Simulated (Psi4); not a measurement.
**[C6H12HgNO4]− (SMILES CC(=O)[O][Hg-]([O]C(C)=O)[N](C)C): PBEh-3c/def2-mSVP (density fitting, core potential)**

Aim: the vertical singlet–triplet gap of [C6H12HgNO4]− at PBEh-3c/def2-mSVP (density fitting, core potential), from 2 runs. 

The calculation is run with Psi4 1.11.

3 further runs of the same task are left out: 1 that didn't finish, 2 set aside as unsound or not needed.

**1. The system as given**

The species is [C6H12HgNO4]− (24 atoms), meant as a singlet with charge -1. SMILES: `CC(=O)[O][Hg-]([O]C(C)=O)[N](C)C`. The shape comes from GFN2-xTB, which is rough for such elements, and wasn't checked as a minimum. This is one conformer, not always the lowest.

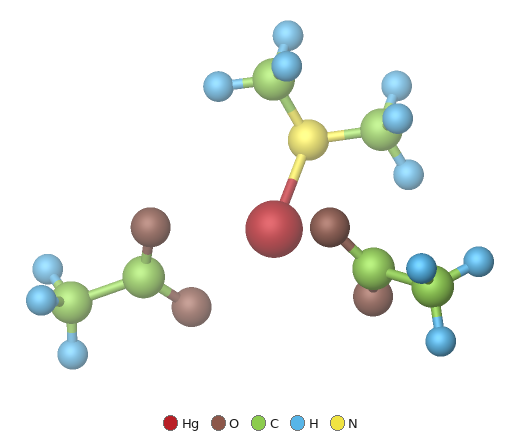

Viewed from a chosen angle; mercury red, oxygen brown, carbon green, hydrogen blue, nitrogen yellow.

**2. Energy and gradient at PBEh-3c/def2-mSVP (density fitting, core potential)**

Contents of job.json:

```json
{
  "schema_name": "qcschema_input",
  "schema_version": 1,
  "molecule": {
    "schema_name": "qcschema_molecule",
    "schema_version": 2,
    "symbols": ["Hg", "O", "C", "C", "O", "H", "H", "H", "O", "C", "C", "O", "H", "H", "H", "N", "C", "C", "H", "H", "H", "H", "H", "H"],
    "geometry": [-0.62600957, -0.11463079, -0.55550389, -4.61686548, 0.22361129, 1.76547663, -5.8014781, -0.44011721, -0.15673388, -8.69168193, -0.53029495, 0.00304246, -4.80137834, -1.00939721, -2.21385195, -9.43990009, -1.69533, -1.51200767, -9.40887079, 1.3868889, -0.19192059, -9.25986588, -1.26666452, 1.83369575, 2.20878748, -3.40403926, -2.11161777, 3.06933097, -3.75273152, 0.05417845, 5.28040502, -5.60458753, 0.33138237, 2.27564599, -2.68647245, 1.99713816, 5.57223542, -6.05672341, 2.31213661, 6.97135085, -4.71807922, -0.43167014, 4.88734198, -7.30740085, -0.7472733, 1.19060305, 3.3975386, -0.89850808, 0.96311782, 4.91542331, 1.37558834, 3.84391081, 3.17889729, -1.54876284, 2.03909008, 4.14282769, 2.98896091, -1.01865687, 5.07338552, 1.91697598, 1.69846694, 6.82523723, 0.99350461, 4.05850811, 2.03232486, -3.24590698, 4.6098357, 5.07597445, -1.93086546, 4.99611462, 2.33434089, -0.02738213],
    "molecular_charge": -1,
    "molecular_multiplicity": 1,
    "fix_symmetry": "c1",
    "fix_com": true,
    "fix_orientation": true
  },
  "driver": "gradient",
  "model": {
    "method": "pbeh-3c",
    "basis": "(auto)"
  },
  "keywords": {
    "scf_type": "df"
  }
}
```

Command:

```console
$ psi4 --qcschema job.json -n 1 --memory 3300MB
```

stdout, cut to the lines that bear on the results:

```text
[...]
    !!!  WARNING: ECP capability is in beta. Please check occupations closely.  !!!
[...]
  Running in c1 symmetry.
[...]
  Nuclear repulsion =  900.497835041808798
[...]
  Multiplicity = 1
[...]
  Nalpha       = 54
  Nbeta        = 54
[...]
    Number of basis functions: 221
[...]
   @DF-RKS iter   1:  -743.10292785207616   -1.69351e+00   5.61355e-03 ADIIS/DIIS
[...]
   @DF-RKS iter  14:  -743.81073950632094   -1.22782e-11   6.58477e-09 DIIS
[...]
    Orbital Energies [Eh]
    ---------------------
    Doubly Occupied:
       1A    -19.323207     2A    -19.317903     3A    -19.313199
       4A    -19.311627     5A    -14.457683     6A    -10.408788
       7A    -10.402452     8A    -10.313086     9A    -10.308247
      10A    -10.308172    11A    -10.307103    12A     -4.469795
      13A     -2.568923    14A     -2.566509    15A     -2.564784
      16A     -1.028328    17A     -1.020729    18A     -0.924041
      19A     -0.916718    20A     -0.819053    21A     -0.689027
      22A     -0.683833    23A     -0.631905    24A     -0.530007
      25A     -0.453541    26A     -0.446379    27A     -0.393373
      28A     -0.393275    29A     -0.390015    30A     -0.383093
      31A     -0.380645    32A     -0.377567    33A     -0.376181
      34A     -0.363887    35A     -0.356734    36A     -0.339803
[...]
  @DF-RKS Final Energy:  -743.81073950632094
   => Energetics <=
    Nuclear Repulsion Energy =            900.4978350418087985
    One-Electron Energy =               -2885.8592725539911044
    Two-Electron Energy =                1295.9401026694072243
    DFT Exchange-Correlation Energy =     -54.4232041589810862
    Empirical Dispersion Energy =           0.0337994954351770
    VV10 Nonlocal Energy =                  0.0000000000000000
    Total Energy =                       -743.8107395063210561
[...]
 Multipole Moments:
 ------------------------------------------------------------------------------------
     Multipole            Electronic (a.u.)      Nuclear  (a.u.)        Total (a.u.)
 ------------------------------------------------------------------------------------
 L = 1.  Multiply by 2.5417464519 to convert [e a0] to [Debye]
 Dipole X            :         46.5111376          -45.9691752            0.5419624
 Dipole Y            :         41.4279408          -41.0939088            0.3340320
 Dipole Z            :         19.9912488          -19.5920568            0.3991920
 Magnitude           :                                                    0.7514352
[...]
  -Total Gradient:
     Atom            X                  Y                   Z
    ------   -----------------  -----------------  -----------------
       1        0.005143898216    -0.004326844602     0.004393239466
       2        0.000125650938     0.001115576503    -0.003553542415
       3        0.008348435899     0.000653813276    -0.003612952937
       4       -0.011469807346     0.000876294616     0.001973580645
       5       -0.006634984345     0.003654208687     0.003192641613
       6        0.003486081491    -0.000260137155    -0.000151797756
       7        0.003244393119    -0.001061566090    -0.000353642780
       8        0.002754145661    -0.000353894094    -0.000688611228
       9        0.002726349224     0.001651401728     0.006855776085
      10       -0.004171815100     0.005047151569    -0.005032046992
      11        0.008896427320    -0.006968539367    -0.000623709792
      12        0.000120973691     0.001964066235    -0.004172987559
[...]
```

Wall time 55 s (1 thread of Intel Xeon Platinum 8488C (Sapphire Rapids), shared host); peak memory 2.4 GiB.

**3. The triplet**

Contents of c6h12hgno4.py:

```python
import psi4

psi4.set_memory(3300000000)
psi4.set_num_threads(1)
psi4.core.set_output_file('psi4.out', False)

m = psi4.geometry("""
-1 3
Hg    -0.331270    -0.060660    -0.293960
O     -2.443140     0.118330     0.934250
C     -3.070010    -0.232900    -0.082940
C     -4.599440    -0.280620     0.001610
O     -2.540780    -0.534150    -1.171520
H     -4.995380    -0.897130    -0.800120
H     -4.978960     0.733910    -0.101560
H     -4.900110    -0.670290     0.970350
O      1.168840    -1.801340    -1.117420
C      1.624220    -1.985860     0.028670
C      2.794270    -2.965820     0.175360
O      1.204220    -1.421620     1.056840
H      2.948700    -3.205080     1.223530
H      3.689080    -2.496700    -0.228430
H      2.586270    -3.866910    -0.395440
N      0.630040     1.797900    -0.475470
C      0.509660     2.601130     0.727930
C      2.034110     1.682200    -0.819570
H      1.079040     2.192290     1.581690
H     -0.539050     2.684720     1.014420
H      0.898790     3.611760     0.525740
H      2.147670     1.075460    -1.717660
H      2.439420     2.686090    -1.021770
H      2.643830     1.235280    -0.014490
symmetry c1
no_reorient
no_com
""")

options = {'reference': 'uks', 'scf_type': 'df'}
psi4.set_options(options)

E, wfn = psi4.gradient('PBEH-3C', return_wfn=True)
print('gradient / Eh bohr^-1')
print(E.np.round(6))
print(f'energy = {wfn.energy():.10f} Eh')
for k, v in sorted(psi4.core.scalar_variables().items()):
    print(f'{k:45s} {v:18.10f}')
```

Command:

```console
$ python c6h12hgno4.py
```

psi4.out, cut to the lines that bear on the results:

```text
[...]
    !!!  WARNING: ECP capability is in beta. Please check occupations closely.  !!!
[...]
  Running in c1 symmetry.
[...]
  Nuclear repulsion =  900.497834767460745
[...]
  Multiplicity = 3
[...]
  Nalpha       = 55
  Nbeta        = 53
[...]
    Number of basis functions: 221
[...]
   @DF-UKS iter   1:  -743.08172702725176   -1.65372e+00   5.24507e-03 ADIIS/DIIS
[...]
   @DF-UKS iter  18:  -743.69656138456810   -9.89075e-12   8.22513e-09 DIIS
[...]
   @S^2 Observed:                2.008731798E+00
[...]
  @DF-UKS Final Energy:  -743.69656138456810
   => Energetics <=
    Nuclear Repulsion Energy =            900.4978347674607448
    One-Electron Energy =               -2886.6717298141284118
    Two-Electron Energy =                1296.8608210436746049
    DFT Exchange-Correlation Energy =     -54.4172868769123781
    Empirical Dispersion Energy =           0.0337994953372936
    VV10 Nonlocal Energy =                  0.0000000000000000
    Total Energy =                       -743.6965613845680991
[...]
  -Total Gradient:
     Atom            X                  Y                   Z
    ------   -----------------  -----------------  -----------------
       1        0.029925877221     0.047423599472     0.004054217080
       2        0.013294046596    -0.006773773785    -0.014674694972
       3       -0.002284477165     0.004638975384     0.006690090486
       4       -0.008187450821     0.001520430580     0.000316094259
       5        0.020138728077     0.001444554138     0.006938569706
       6        0.003522547218     0.000011503910     0.000207815889
       7        0.003656868626    -0.001523432591    -0.000376409020
       8        0.003522104147    -0.000212987888    -0.001303991663
       9       -0.015895769736     0.010901318533     0.007406065181
      10        0.004602002679     0.002071468125     0.002900464303
      11        0.007386234228    -0.004499516837    -0.001800946155
      12       -0.012703925430     0.003478283963    -0.012375287980
[...]
```

On the terminal:

```text
gradient / Eh bohr^-1
[[ 2.9926e-02  4.7424e-02  4.0540e-03]
 [ 1.3294e-02 -6.7740e-03 -1.4675e-02]
 [-2.2840e-03  4.6390e-03  6.6900e-03]
 [-8.1870e-03  1.5200e-03  3.1600e-04]
 [ 2.0139e-02  1.4450e-03  6.9390e-03]
 [ 3.5230e-03  1.2000e-05  2.0800e-04]
 [ 3.6570e-03 -1.5230e-03 -3.7600e-04]
 [ 3.5220e-03 -2.1300e-04 -1.3040e-03]
 [-1.5896e-02  1.0901e-02  7.4060e-03]
 [ 4.6020e-03  2.0710e-03  2.9000e-03]
 [ 7.3860e-03 -4.5000e-03 -1.8010e-03]
 [-1.2704e-02  3.4780e-03 -1.2375e-02]
 [-3.1030e-03  2.3720e-03 -5.0500e-04]
 [-3.4190e-03  1.3790e-03  8.3000e-04]
 [-2.3160e-03  2.2050e-03  7.4600e-04]
 [-5.1957e-02 -5.5990e-02 -1.8335e-02]
 [ 4.5160e-03 -8.2170e-03  6.6360e-03]
 [ 1.1940e-03 -7.3290e-03  9.1190e-03]
 [ 2.5710e-03  7.5100e-04  6.7860e-03]
 [-7.3200e-04  1.4410e-03 -7.3000e-04]
 [ 8.6000e-04  1.9940e-03 -3.0390e-03]
 [-7.9000e-05  1.3040e-03 -1.4720e-03]
 [-1.5050e-03  3.0180e-03 -5.4600e-04]
 [ 7.0230e-03 -1.4590e-03  2.4650e-03]]
energy = -743.6965613846 Eh
CURRENT ENERGY                                   -743.6965613846
CURRENT REFERENCE ENERGY                         -743.6965613846
DD SOLVATION ENERGY                                 0.0000000000
DFT FUNCTIONAL TOTAL ENERGY                      -743.7303608799
DFT TOTAL ENERGY                                 -743.6965613846
DFT VV10 ENERGY                                     0.0000000000
DFT XC ENERGY                                     -54.4172868769
DISPERSION CORRECTION ENERGY                       -0.0116359816
GRID ELECTRONS ALPHA                               54.9999595998
GRID ELECTRONS BETA                                52.9999670722
GRID ELECTRONS TOTAL                              107.9999266720
NUCLEAR REPULSION ENERGY                          900.4978347675
ONE-ELECTRON ENERGY                             -2886.6717298141
PBEH3C DISPERSION CORRECTION ENERGY                -0.0116359816
PCM POLARIZATION ENERGY                             0.0000000000
PE ENERGY                                           0.0000000000
SCF ITERATION ENERGY                             -743.6965613846
SCF ITERATIONS                                     18.0000000000
SCF TOTAL ENERGY                                 -743.6965613846
TWO-ELECTRON ENERGY                              1296.8608210437
XC GRID RADIAL POINTS                              75.0000000000
XC GRID SPHERICAL POINTS                          302.0000000000
XC GRID TOTAL POINTS                           507059.0000000000
```

It took 90 s on 1 thread of Intel Xeon Platinum 8488C (Sapphire Rapids), shared host; peak memory 2.4 GiB.

**4. Results**

Level: PBEh-3c/def2-mSVP (density fitting, core potential).

| quantity | value |
| --- | --- |
| singlet: total energy | -743.81074 Eh |
| singlet: HOMO energy | -2.32 eV |
| singlet: LUMO energy | 3.75 eV |
| singlet: HOMO–LUMO gap (to an unbound level, set by the basis) | 6.08 eV |
| singlet: largest force on an atom | 0.760 eV/Å |
| triplet: total energy | -743.69656 Eh |
| triplet: HOMO energy (highest over α and β) | 1.05 eV |
| triplet: ⟨S²⟩ | 2.009 |
| triplet: largest force on an atom | 4.039 eV/Å |
| vertical energy of the triplet above the singlet | 3.107 eV |

At this shape the triplet lies 3.11 eV (300 kJ/mol) above the singlet. The largest force (singlet) is 0.76 eV/Å: the shape isn't a stationary point for this species at this level. The HOMO (triplet) lies at positive energy, 1.05 eV; only total energies tell whether the electron is bound.
